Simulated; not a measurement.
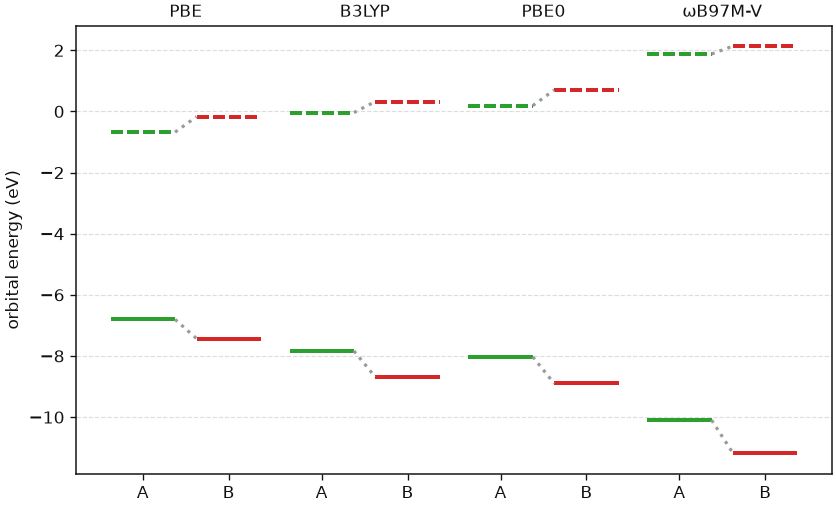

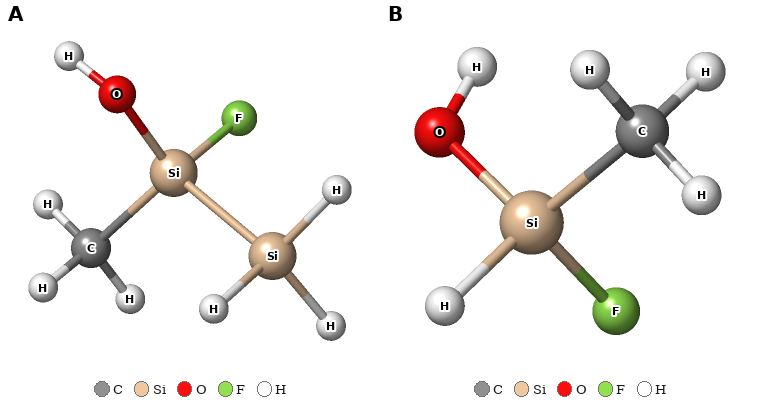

One change: A, CH₇FOSi₂ (SMILES C[Si@](O)(F)[SiH3]), becomes B, CH₅FOSi (SMILES C[Si@@H](O)F). SiH₃ on Si is replaced by H. HOMO (solid) and LUMO (dashed) computed in def2-TZVPP at PBE0-D4/def2-TZVP geometries, both minima by their frequencies, gas phase. Empty levels above zero depend strongly on the basis.

What does the change do to HOMO and LUMO?

PBE: the HOMO falls by 0.63 eV, the LUMO rises by 0.51 eV, and the separation goes from 6.13 to 7.26 eV. B3LYP: the HOMO falls by 0.85 eV, the LUMO rises by 0.36 eV, and the separation goes from 7.80 to 9.01 eV. PBE0: the HOMO falls by 0.87 eV, the LUMO rises by 0.51 eV, and the separation goes from 8.22 to 9.60 eV. ωB97M-V: the HOMO falls by 1.09 eV, the LUMO rises by 0.26 eV, and the separation goes from 11.98 to 13.32 eV.

Do the functionals agree on the effect?

They agree on the direction for both levels; the HOMO shift lies between −1.09 and −0.63 eV and the LUMO shift between 0.26 and 0.51 eV, while the separations themselves differ by up to 6.1 eV between functionals.
